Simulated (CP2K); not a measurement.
**Pade/SZV-MOLOPT-SR-GTH (core potential) run of AsF3 (arsenic trifluoride)**

Aim: the energy change on altering one bond length of AsF3 (arsenic trifluoride) at Pade/SZV-MOLOPT-SR-GTH (core potential), from 2 runs. 

The calculation is run with CP2K 2026.2.

4 further runs of the same task are left out: 2 that didn't finish, 2 set aside as unsound or not needed.

## Step 1: Starting point

AsF3 has 4 atoms, charge 0, and is taken as a singlet. As SMILES, `F[As](F)F`. The coordinates come from a PBE0-D4/def2-TZVP relaxation.

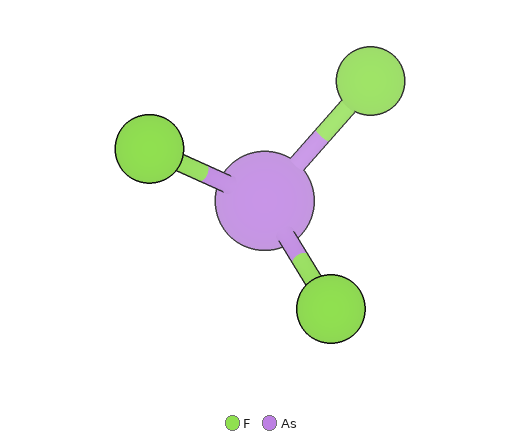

The structure, seen from a chosen angle (fluorine green, arsenic purple).

## Step 2: A single-point energy at Pade/SZV-MOLOPT-SR-GTH (core potential)

qs.inp

```
&GLOBAL
    PROJECT_NAME qs
    RUN_TYPE ENERGY
    PRINT_LEVEL MEDIUM
&END GLOBAL
&FORCE_EVAL
    METHOD Quickstep
    &DFT
        BASIS_SET_FILE_NAME BASIS_MOLOPT
        POTENTIAL_FILE_NAME GTH_POTENTIALS
        CHARGE 0
        MULTIPLICITY 1
        &QS
            METHOD GPW
            EPS_DEFAULT 1.0E-10
        &END QS
        &MGRID
            CUTOFF 400
            REL_CUTOFF 50
            NGRIDS 4
        &END MGRID
        &POISSON
            PERIODIC NONE
            POISSON_SOLVER MULTIPOLE
        &END POISSON
        &SCF
            SCF_GUESS ATOMIC
            EPS_SCF 1.0E-06
            MAX_SCF 50
            &OT ON
                MINIMIZER DIIS
                PRECONDITIONER FULL_ALL
            &END OT
            &OUTER_SCF
                EPS_SCF 1.0E-06
                MAX_SCF 5
            &END OUTER_SCF
        &END SCF
        &XC
            &XC_FUNCTIONAL PADE
            &END XC_FUNCTIONAL
        &END XC
        &PRINT
            &MOMENTS
                PERIODIC F
                REFERENCE COM
                MAX_MOMENT 1
            &END MOMENTS
            &MO_CUBES
                NLUMO 1
                NHOMO -1
                WRITE_CUBE F
            &END MO_CUBES
            &HIRSHFELD OFF
            &END HIRSHFELD
        &END PRINT
    &END DFT
    &SUBSYS
        &CELL
            ABC [angstrom] 8.7 8.8 9.5
            PERIODIC NONE
        &END CELL
        &COORD
            F      3.533120     4.764765     5.993465
            As     3.517040     3.911935     4.505185
            F      5.182960     3.503245     4.518075
            F      3.682830     5.296755     3.506535
        &END COORD
        &KIND F
            BASIS_SET SZV-MOLOPT-SR-GTH-q7
            POTENTIAL GTH-PADE-q7
        &END KIND
        &KIND As
            BASIS_SET SZV-MOLOPT-SR-GTH-q5
            POTENTIAL GTH-PADE-q5
        &END KIND
    &END SUBSYS
&END FORCE_EVAL
```

The run is started by

```sh
$ OMP_NUM_THREADS=1 cp2k.psmp -i qs.inp -o qs.out
```

Output, shortened:

```text
CP2K| version string:                                       CP2K version 2026.2
[...]
 GLOBAL| Method name                                                        CP2K
[...]
 GLOBAL| Run type                                                         ENERGY
[...]
 DFT| Spin restricted Kohn-Sham (RKS) calculation                            RKS
 DFT| Multiplicity                                                             1
[...]
 DFT| Charge                                                                   0
[...]
 FUNCTIONAL| PADE:
 QS| Method:                                                                 GPW
[...]
 QS| Density cutoff [a.u.]:                                                200.0
[...]
 QS| Relative density cutoff [a.u.]:                                        25.0
[...]
                             - Atoms:                                          4
[...]
                             - Spherical basis functions:                     16
[...]
 Number of electrons:                                                         26
[...]
     1 OT DIIS     0.15E+00    0.2     0.27686515       -77.4712791240 -7.75E+01
[...]
    32 OT DIIS     0.15E+00    0.2     0.00000060       -78.8100567505 -5.63E-12
  *** SCF run converged in    32 steps ***
[...]
  Overlap energy of the core charge distribution:               0.00000029426563
  Self energy of the core charge distribution:               -203.32543829173972
  Core Hamiltonian energy:                                     58.14633593314077
  Hartree energy:                                              81.75872111629383
  Exchange-correlation energy:                                -15.38967580249115
  Total energy:                                               -78.81005675053065
[...]
                     Mulliken Population Analysis
 #  Atom  Element  Kind  Atomic population                           Net charge
       1     F        1          7.403264                             -0.403264
       2     As       2          3.790525                              1.209475
       3     F        1          7.403098                             -0.403098
       4     F        1          7.403114                             -0.403114
 # Total charge                             26.000000                  0.000000
[...]
  Dipole moment [Debye]
    X= -0.1817523E+01 Y= -0.1803308E+01 Z= -0.4977398E+00  Total=      2.6082665
[...]
 HOMO - LUMO gap [eV] :    6.767401
 ENERGY| Total FORCE_EVAL ( QS ) energy [hartree]            -78.810056750530649
[...]
```

Wall time 7.5 s (1 thread of Arm Neoverse V2, shared host); peak memory 0.57 GiB.

## Step 3: The distorted shape, same level

gas.inp

```
&GLOBAL
  PROJECT_NAME gas
  RUN_TYPE ENERGY
  PRINT_LEVEL MEDIUM
&END GLOBAL

&FORCE_EVAL
  METHOD QUICKSTEP
  &DFT
    BASIS_SET_FILE_NAME BASIS_MOLOPT
    POTENTIAL_FILE_NAME GTH_POTENTIALS
    CHARGE 0
    MULTIPLICITY 1
    &QS
      METHOD GPW
      EPS_DEFAULT 1.0E-10
    &END QS
    &MGRID
      CUTOFF 400
      REL_CUTOFF 50
      NGRIDS 4
    &END MGRID
    # no periodic images
    &POISSON
      PERIODIC NONE
      POISSON_SOLVER MULTIPOLE
    &END POISSON
    &SCF
      SCF_GUESS ATOMIC
      EPS_SCF 1.0E-06
      MAX_SCF 80
      ADDED_MOS 5
      &DIAGONALIZATION
        ALGORITHM STANDARD
      &END DIAGONALIZATION
      &MIXING
        METHOD DIRECT_P_MIXING
        ALPHA 0.4
      &END MIXING
    &END SCF
    # functional
    &XC
      &XC_FUNCTIONAL PADE
      &END XC_FUNCTIONAL
    &END XC
    &PRINT
      &MOMENTS
        PERIODIC F
        REFERENCE COM
        MAX_MOMENT 1
      &END MOMENTS
      &MO ON
        ENERGIES T
        OCCUPATION_NUMBERS T
        NDIGITS 6
        &EACH
          QS_SCF 0
        &END EACH
        ADD_LAST NUMERIC
      &END MO
      &HIRSHFELD OFF
      &END HIRSHFELD
    &END PRINT
  &END DFT
  # atoms, cell and kinds
  &SUBSYS
    # box in angstrom
    &CELL
      ABC [angstrom] 8.7 8.8 9.7
      PERIODIC NONE
    &END CELL
    &COORD
      SCALED T
      F    0.40638299   0.55598773   0.63969979
      As   0.40425747   0.44453807   0.46325381
      F    0.59574253   0.39809602   0.46458268
      F    0.42331379   0.60190398   0.36030021
    &END COORD
    &KIND F
      BASIS_SET SZV-MOLOPT-SR-GTH-q7
      POTENTIAL GTH-PADE-q7
    &END KIND
    &KIND As
      BASIS_SET SZV-MOLOPT-SR-GTH-q5
      POTENTIAL GTH-PADE-q5
    &END KIND
  &END SUBSYS
&END FORCE_EVAL
```

The run is started by

```sh
$ OMP_NUM_THREADS=1 cp2k.psmp -i gas.inp > gas.out 2>&1
```

Output, shortened:

```text
CP2K| version string:                                       CP2K version 2026.2
[...]
 GLOBAL| Method name                                                        CP2K
[...]
 GLOBAL| Run type                                                         ENERGY
[...]
 DFT| Spin restricted Kohn-Sham (RKS) calculation                            RKS
 DFT| Multiplicity                                                             1
[...]
 DFT| Charge                                                                   0
[...]
 FUNCTIONAL| PADE:
 QS| Method:                                                                 GPW
[...]
 QS| Density cutoff [a.u.]:                                                200.0
[...]
 QS| Relative density cutoff [a.u.]:                                        25.0
[...]
                             - Atoms:                                          4
[...]
                             - Spherical basis functions:                     16
[...]
 Number of electrons:                                                         26
[...]
     1 P_Mix/Diag. 0.40E+00    0.2     0.90475099       -78.8616572522 -7.89E+01
[...]
    15 DIIS/Diag.  0.22E-06    0.2     0.00000019       -78.8214274626 -1.18E-12
  *** SCF run converged in    15 steps ***
[...]
  Overlap energy of the core charge distribution:               0.00000019656194
  Self energy of the core charge distribution:               -203.32543829173972
  Core Hamiltonian energy:                                     57.82307984911525
  Hartree energy:                                              81.98832188072069
  Exchange-correlation energy:                                -15.30739109724744
  Total energy:                                               -78.82142746258926
[...]
                     Mulliken Population Analysis
 #  Atom  Element  Kind  Atomic population                           Net charge
       1     F        1          7.374382                             -0.374382
       2     As       2          3.851078                              1.148922
       3     F        1          7.387200                             -0.387200
       4     F        1          7.387341                             -0.387341
 # Total charge                             26.000000                 -0.000000
[...]
  Dipole moment [Debye]
    X= -0.1721325E+01 Y= -0.2148015E+01 Z= -0.1246893E+01  Total=      3.0218655
 ENERGY| Total FORCE_EVAL ( QS ) energy [hartree]            -78.821427462589256
[...]
```

It took 3.9 s on 1 thread of Arm Neoverse V2, shared host; peak memory 0.57 GiB.

## Step 4: Results

At Pade/SZV-MOLOPT-SR-GTH (core potential):

| quantity | value |
| --- | --- |
| first shape: total energy | -78.81006 Eh |
| first shape: dipole moment | 2.61 D |
| first shape: HOMO energy | -8.13 eV |
| first shape: LUMO energy | -1.36 eV |
| first shape: HOMO–LUMO gap | 6.77 eV |
| distorted shape: total energy | -78.82143 Eh |
| distorted shape: dipole moment | 3.02 D |
| distorted shape: HOMO energy | -7.85 eV |
| distorted shape: LUMO energy | -2.89 eV |
| distorted shape: HOMO–LUMO gap | 4.96 eV |
| energy change with the F1–As2 bond stretched from 1.715 to 1.973 Å | -0.309 eV |

With the F1–As2 bond stretched from 1.715 to 1.973 Å the energy falls by 0.31 eV (29.9 kJ/mol). The first shape isn't relaxed at this level, so the change isn't measured from a minimum. The minimal basis adds a large error of its own.
